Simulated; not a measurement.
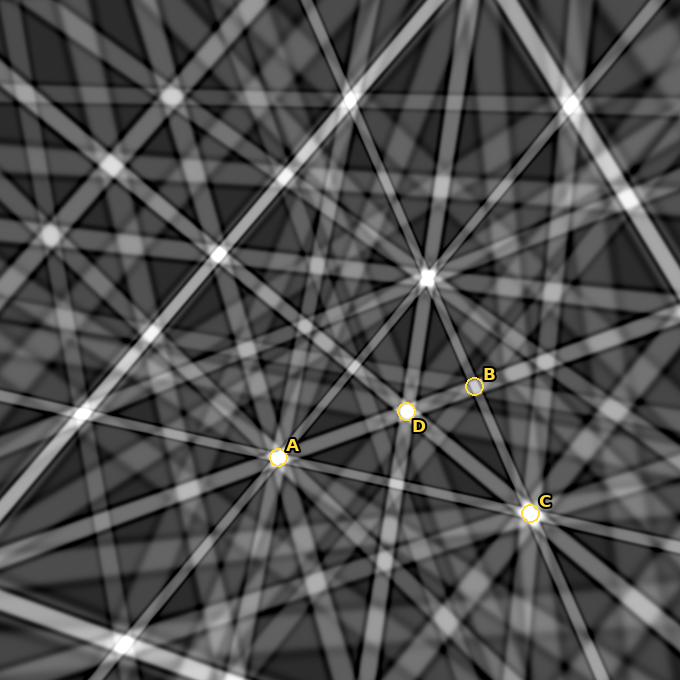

Simulated Kikuchi (electron backscatter) pattern at 30 kV: kinematic bands of width 2θ(Bragg) in gnomonic projection, seen from the camera side; the frame spans ±42° from its centre. Crystal: ThS₂, space group R-3m (No. 166), a = 4.21 Å, c = 20.18 Å (hexagonal axes). Structure: coordinates from a relaxation at fixed volume with the program, DFT PBEsol, scalar-relativistic, plane waves, PAW; the starting structure was generated, so it need not be a known form of this composition.

Pole A is [-1-21] and pole B is [122].

### Index the poles C and D.

C is [211], 34.2° from A and 17.1° from B. D is [001], 19.9° from A and 10.2° from B.

### Which band joins A and B, and how wide is it?

It comes from the planes common to both zones. The strongest order is 2 -1 0 with d = 2.103 Å, so the band is 2θ = 1.9° wide (λ = 0.0698 Å).

The PBEsol fixed-volume relaxation behind this (3 atoms in its input) took 6 s (wall time) on 4 threads (processor not recorded). The program was a development build.
